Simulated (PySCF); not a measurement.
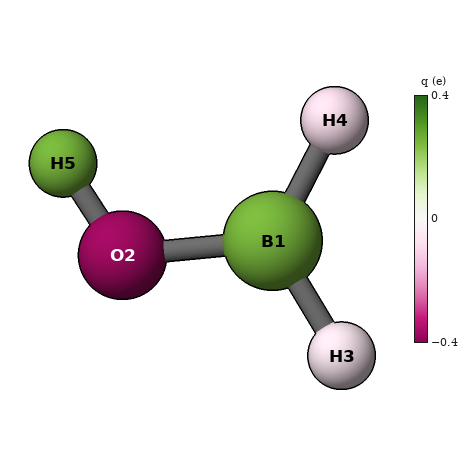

Atoms are coloured by their Mulliken charges. The geometry was computed by an optimisation with GFN2-xTB. No frequency run is at hand to confirm it as a minimum. Properties computed with PBE0/pcSseg-1, gas phase (PySCF 2.14.0).

Q: Which atom carries the highest charge (most positive or least negative)?

A: H5 (0.25 e).

Q: And the lowest?

A: O2 (−0.37 e).

List the Mulliken charges.

```tsv
atom	value (e)
B1	0.24
O2	−0.37
H3	−0.05
H4	−0.07
H5	0.25
```

Mulliken values depend strongly on the basis set and can even reverse the polarity of a bond. The geometry is semi-empirical. Around B such bond lengths and angles can be off by a tenth of an ångström or more and by several degrees, and values that hang on the shape move with them.

The PBE0/pcSseg-1 NMR shielding run behind this (5 atoms in its input) took 2 s of wall time on one thread (processor not recorded).
